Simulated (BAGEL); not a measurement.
**One shape, several levels: singlet [C4H7]+**

We compute a comparison of 5 runs (HF/6-31G*, B3LYP/6-31G*, B3LYP/cc-pVDZ, PBE0/cc-pVDZ, RI-MP2/cc-pVDZ) of singlet [C4H7]+. 

The calculation is run with BAGEL 1.2.2.

1 further run of the same task is left out (it didn't finish).

## 1. The structure to begin with

[C4H7]+ has 11 atoms, charge +1, and is taken as a singlet. SMILES of the parent species: `C=C[CH]C`. The coordinates come from a GFN2-xTB relaxation. This is one conformer, not always the lowest. That shape belongs to the parent species and isn't relaxed for this state.

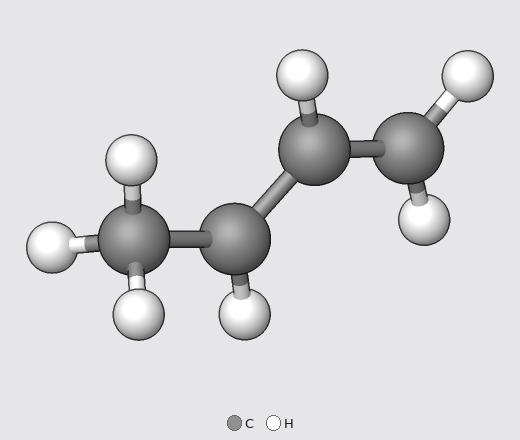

The structure, seen from a chosen angle (carbon grey, hydrogen white).

## 2. The energy at HF/6-31G(d) (density fitting with qzvpp-jkfit, spherical functions) (run 1)

input.json reads:

```json
{ "bagel": [

{
  "title": "molecule",
  "basis": "6-31gs.json",
  "df_basis": "qzvpp-jkfit",
  "angstrom": true,
  "geometry": [
    { "atom": "C", "xyz": [       0.614920,       1.876790,      -0.595710 ] },
    { "atom": "C", "xyz": [      -0.162750,       0.787730,      -0.304750 ] },
    { "atom": "C", "xyz": [       0.316460,      -0.406820,       0.185610 ] },
    { "atom": "C", "xyz": [      -0.537040,      -1.577510,       0.498440 ] },
    { "atom": "H", "xyz": [       1.680500,       1.852200,      -0.449780 ] },
    { "atom": "H", "xyz": [       0.189850,       2.786600,      -0.977320 ] },
    { "atom": "H", "xyz": [      -1.231120,       0.866900,      -0.470230 ] },
    { "atom": "H", "xyz": [       1.377590,      -0.514990,       0.360240 ] },
    { "atom": "H", "xyz": [      -1.583300,      -1.371310,       0.284450 ] },
    { "atom": "H", "xyz": [      -0.441420,      -1.851700,       1.551690 ] },
    { "atom": "H", "xyz": [      -0.223680,      -2.447900,      -0.082630 ] }
  ]
},

{
  "title": "hf",
  "charge": 1
},

{
  "title": "print",
  "file": "orbitals.molden",
  "orbitals": true
}

]}
```

The basis set 6-31G* is read from a file made from the Basis Set Exchange's data (not shown).

Started as:

```sh
$ BAGEL_NUM_THREADS=1 BAGEL input.json > input.out
```

The program printed:

```text
* using 1 threads per process

  ===============================================================
  ===============================================================

  *** Geometry ***

  { "atom" : "C", "xyz" : [      1.162030,      3.546619,     -1.125729 ] },
  { "atom" : "C", "xyz" : [     -0.307553,      1.488594,     -0.575894 ] },
  { "atom" : "C", "xyz" : [      0.598023,     -0.768778,      0.350752 ] },
  { "atom" : "C", "xyz" : [     -1.014859,     -2.981062,      0.941915 ] },
  { "atom" : "H", "xyz" : [      3.175685,      3.500151,     -0.849961 ] },
  { "atom" : "H", "xyz" : [      0.358765,      5.265911,     -1.846867 ] },
  { "atom" : "H", "xyz" : [     -2.326480,      1.638204,     -0.888606 ] },
  { "atom" : "H", "xyz" : [      2.603268,     -0.973190,      0.680755 ] },
  { "atom" : "H", "xyz" : [     -2.992003,     -2.591400,      0.537533 ] },
  { "atom" : "H", "xyz" : [     -0.834163,     -3.499206,      2.932269 ] },
  { "atom" : "H", "xyz" : [     -0.422694,     -4.625861,     -0.156148 ] },

  Number of auxiliary basis functions:      426

  Since a DF basis is specified, we compute 2- and 3-index integrals:
    o Being stored without compression. Storage requirement is 0.017 GB

  Number of basis functions:       70
  Number of electrons      :       31

    * METHOD: MOLECULE                             0.14

  *** RHF ***

  === Nuclear Repulsion ===
   110.0172528368

      * DIIS with orbital gradients will be used.

  === RHF iteration (6-31gs.json) ===
      0       -155.16196231          0.01383541           0.02
      1       -155.24226798          0.00393083           0.02
      2       -155.24894911          0.00146346           0.02
      3       -155.24987951          0.00029183           0.02
      4       -155.24994081          0.00012091           0.02
      5       -155.24995055          0.00003592           0.03
      6       -155.24995150          0.00000945           0.02
      7       -155.24995160          0.00000452           0.02
      8       -155.24995161          0.00000173           0.02
      9       -155.24995162          0.00000053           0.02
     10       -155.24995162          0.00000017           0.02
     11       -155.24995162          0.00000006           0.03
     12       -155.24995162          0.00000002           0.02
     13       -155.24995162          0.00000001           0.02
    * SCF iteration converged.

    * Permanent dipole moment:
           (   -0.559226,    -0.508839,     0.110134) a.u.

    * METHOD: HF                                   0.43

    * METHOD: PRINT                                0.01

  ===============================================================
```

It took 0.74 s on 1 thread of Arm Neoverse V2, shared host.

## 3. The energy at B3LYP/6-31G(d) (density fitting with qzvpp-jkfit, spherical functions) (run 2)

input.json reads:

```json
{ "bagel": [

{
  "title": "molecule",
  "basis": "6-31gs.json",
  "df_basis": "qzvpp-jkfit",
  "angstrom": true,
  "geometry": [
    { "atom": "C", "xyz": [    0.614920,    1.876790,   -0.595710 ] },
    { "atom": "C", "xyz": [   -0.162750,    0.787730,   -0.304750 ] },
    { "atom": "C", "xyz": [    0.316460,   -0.406820,    0.185610 ] },
    { "atom": "C", "xyz": [   -0.537040,   -1.577510,    0.498440 ] },
    { "atom": "H", "xyz": [    1.680500,    1.852200,   -0.449780 ] },
    { "atom": "H", "xyz": [    0.189850,    2.786600,   -0.977320 ] },
    { "atom": "H", "xyz": [   -1.231120,    0.866900,   -0.470230 ] },
    { "atom": "H", "xyz": [    1.377590,   -0.514990,    0.360240 ] },
    { "atom": "H", "xyz": [   -1.583300,   -1.371310,    0.284450 ] },
    { "atom": "H", "xyz": [   -0.441420,   -1.851700,    1.551690 ] },
    { "atom": "H", "xyz": [   -0.223680,   -2.447900,   -0.082630 ] }
  ]
},
{
  "title": "ks",
  "xc_func": "b3lyp",
  "charge": 1
},
{
  "title": "print",
  "file": "orbitals.molden",
  "orbitals": true
}

]}
```

The basis set 6-31G* is read from a file made from the Basis Set Exchange's data (not shown).

Started as:

```sh
$ BAGEL_NUM_THREADS=1 BAGEL input.json > input.out
```

The program printed:

```text
* using 1 threads per process

  ===============================================================
  ===============================================================

  *** Geometry ***

  { "atom" : "C", "xyz" : [      1.162030,      3.546619,     -1.125729 ] },
  { "atom" : "C", "xyz" : [     -0.307553,      1.488594,     -0.575894 ] },
  { "atom" : "C", "xyz" : [      0.598023,     -0.768778,      0.350752 ] },
  { "atom" : "C", "xyz" : [     -1.014859,     -2.981062,      0.941915 ] },
  { "atom" : "H", "xyz" : [      3.175685,      3.500151,     -0.849961 ] },
  { "atom" : "H", "xyz" : [      0.358765,      5.265911,     -1.846867 ] },
  { "atom" : "H", "xyz" : [     -2.326480,      1.638204,     -0.888606 ] },
  { "atom" : "H", "xyz" : [      2.603268,     -0.973190,      0.680755 ] },
  { "atom" : "H", "xyz" : [     -2.992003,     -2.591400,      0.537533 ] },
  { "atom" : "H", "xyz" : [     -0.834163,     -3.499206,      2.932269 ] },
  { "atom" : "H", "xyz" : [     -0.422694,     -4.625861,     -0.156148 ] },

  Number of auxiliary basis functions:      426

  Since a DF basis is specified, we compute 2- and 3-index integrals:
    o Being stored without compression. Storage requirement is 0.017 GB

  Number of basis functions:       70
  Number of electrons      :       31

    * METHOD: MOLECULE                             0.14

  *** Kohn-Sham DFT ***

    * Removing 20564 points whose weight is below 1.00e-10
    * Grid points: 143402

  === Nuclear Repulsion ===
   110.0172528368

       - DIIS with orbital gradients will be used.

  === KS iteration (b3lyp / 6-31gs.json) ===
      0       -125.16775962          0.15582662           0.28
      1       -129.62961793          0.13819188           0.27
      2       -121.19947950          0.21264274           0.27
      3       -146.46639427          0.13194665           0.27
      4       -149.31963675          0.11452482           0.27
      5       -152.92344877          0.07999506           0.27
[... 13 lines of this table left out ...]
     19       -156.31115108          0.00000003           0.27
     20       -156.31115108          0.00000001           0.27
    * SCF iteration converged.

    * Permanent dipole moment:
           (   -0.380106,    -0.349824,     0.075542) a.u.

    * METHOD: KS                                   6.38

    * METHOD: PRINT                                0.01

  ===============================================================
```

Run time: 6.9 s. Hardware: 1 thread of Arm Neoverse V2, shared host; peak memory 0.45 GiB.

Runs 3 to 4 aren't shown in full; the table further down has their settings and results.

## 4. A single-point energy at RI-MP2/cc-pVDZ (density fitting with qzvpp-jkfit) (run 5)

input.json reads:

```json
{ "bagel" : [

{
  "title" : "molecule",
  "basis" : "cc-pvdz.json",
  "df_basis" : "qzvpp-jkfit",
  "angstrom" : "true",
  "geometry" : [
    { "atom" : "C", "xyz" : [    0.614920,    1.876790,   -0.595710 ] },
    { "atom" : "C", "xyz" : [   -0.162750,    0.787730,   -0.304750 ] },
    { "atom" : "C", "xyz" : [    0.316460,   -0.406820,    0.185610 ] },
    { "atom" : "C", "xyz" : [   -0.537040,   -1.577510,    0.498440 ] },
    { "atom" : "H", "xyz" : [    1.680500,    1.852200,   -0.449780 ] },
    { "atom" : "H", "xyz" : [    0.189850,    2.786600,   -0.977320 ] },
    { "atom" : "H", "xyz" : [   -1.231120,    0.866900,   -0.470230 ] },
    { "atom" : "H", "xyz" : [    1.377590,   -0.514990,    0.360240 ] },
    { "atom" : "H", "xyz" : [   -1.583300,   -1.371310,    0.284450 ] },
    { "atom" : "H", "xyz" : [   -0.441420,   -1.851700,    1.551690 ] },
    { "atom" : "H", "xyz" : [   -0.223680,   -2.447900,   -0.082630 ] }
  ]
},
{
  "title" : "hf",
  "charge" : 1
},
{
  "title" : "mp2",
  "charge" : 1,
  "ncore" : 4
}

]}
```

The basis set cc-pVDZ is read from a file made from the Basis Set Exchange's data (not shown).

Started as:

```sh
$ BAGEL_NUM_THREADS=1 BAGEL input.json > input.out
```

The program printed:

```text
* using 1 threads per process

  ===============================================================
  ===============================================================

  *** Geometry ***

  { "atom" : "C", "xyz" : [      1.162030,      3.546619,     -1.125729 ] },
  { "atom" : "C", "xyz" : [     -0.307553,      1.488594,     -0.575894 ] },
  { "atom" : "C", "xyz" : [      0.598023,     -0.768778,      0.350752 ] },
[... 7 lines of this table left out ...]
  { "atom" : "H", "xyz" : [     -0.422694,     -4.625861,     -0.156148 ] },

  Number of auxiliary basis functions:      426

  Since a DF basis is specified, we compute 2- and 3-index integrals:
    o Being stored without compression. Storage requirement is 0.028 GB

  Number of basis functions:       91
  Number of electrons      :       31

    * METHOD: MOLECULE                             0.17

  *** RHF ***

  === Nuclear Repulsion ===
   110.0172528368

      * DIIS with orbital gradients will be used.

  === RHF iteration (cc-pvdz.json) ===
      0       -155.14655568          0.01099905           0.03
      1       -155.25189664          0.00375950           0.03
      2       -155.26160204          0.00139266           0.03
[... 10 lines of this table left out ...]
     13       -155.26315900          0.00000001           0.03
    * SCF iteration converged.

    * Permanent dipole moment:
           (   -0.531465,    -0.476220,     0.101968) a.u.

    * METHOD: HF                                   0.59

  *** RHF ***

  === Nuclear Repulsion ===
   110.0172528368

      * DIIS with orbital gradients will be used.

  === RHF iteration (cc-pvdz.json) ===
      0       -155.26315900          0.00000001           0.03
    * SCF iteration converged.

    * Permanent dipole moment:
           (   -0.531466,    -0.476221,     0.101968) a.u.

  === DF-MP2 calculation ===

    * freezing 4 orbitals
    * 3-index integral transformation done
    * assembly done

      MP2 correlation energy:   -0.5126242978      0.03

      MP2 total energy:       -155.7757833013

    * METHOD: MP2                                  0.12

  ===============================================================
```

Wall time 1 s (1 thread of Arm Neoverse V2, shared host); peak memory 0.11 GiB.

## 5. All runs side by side

```tsv
run	level	frozen core orbitals	energy (Eh)	HOMO energy (eV)	LUMO energy (eV)	HOMO–LUMO gap (eV)	wall time
1	HF/6-31G* (density fitting with qzvpp-jkfit, spherical functions)	–	-155.249952	-17.06	-5.35	11.71	0.74 s
2	B3LYP/6-31G* (density fitting with qzvpp-jkfit, spherical functions)	–	-156.311151	-14.67	-9.59	5.08	6.9 s
3	B3LYP/cc-pVDZ (density fitting with qzvpp-jkfit)	–	-156.315857	-14.74	-9.67	5.07	8.1 s
4	PBE0/cc-pVDZ (density fitting with qzvpp-jkfit)	–	-156.114679	-14.98	-9.51	5.47	8.1 s
5	RI-MP2/cc-pVDZ (density fitting with qzvpp-jkfit)	4	-155.775783	–	–	–	1 s
```

## 6. Results

| quantity | value |
| --- | --- |
| run 5: total energy | -155.77578 Eh |
| run 5: correlation energy (4 core orbitals frozen) | -512.6 mEh |

Over runs 1, 2, 3, 4 the HOMO–LUMO gap runs from 5.07 eV (B3LYP/cc-pVDZ) to 11.71 eV (HF/6-31G*). The two ends differ in method and basis. Totals of different functionals can't be ranked against each other. All runs together took 25 s, the longest 8.1 s.
